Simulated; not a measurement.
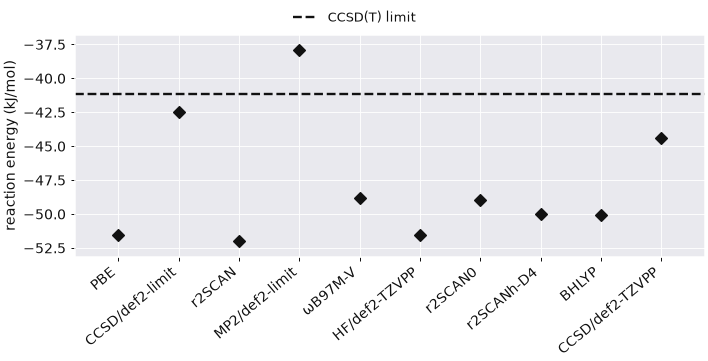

Electronic reaction energy of TiH₃O₃Cl ([OH][Ti]([OH])([OH])[Cl]) + HF (F) → TiH₂O₂ClF ([OH][Ti]([OH])([F])[Cl]) + H₂O (O) (SMILES in brackets) at several levels (functionals in def2-TZVPP unless a basis is named), isolated molecules at PBE0-D4 triple-zeta geometries, minima by their frequencies, no zero-point or thermal terms. The line is frozen-core CCSD(T) at the basis limit (MP2 extrapolated from triple and quadruple zeta, plus CCSD(T) less MP2 in a smaller set). No dispersion term is added to PBE, r2SCAN, r2SCAN0 and BHLYP. The distance of CCSD/def2-TZVPP to the limit includes basis error.

What range do the values span, the line included?

Answer. From −52.0 kJ/mol (r2SCAN) to −37.9 kJ/mol (MP2/def2-limit).

What do zero-point energy and temperature add?

Answer. Zero-point change 3.5 kJ/mol; at 298.15 K and 1 bar the CCSD(T) limit plus thermal terms gives an enthalpy of reaction of −38.1 and a free energy of −40.2 kJ/mol (harmonic PBE0-D4 modes, ideal gas).

Note: no scalar relativity up to krypton; outer-core shells are correlated without core-valence functions, which makes the correlated values less sure.
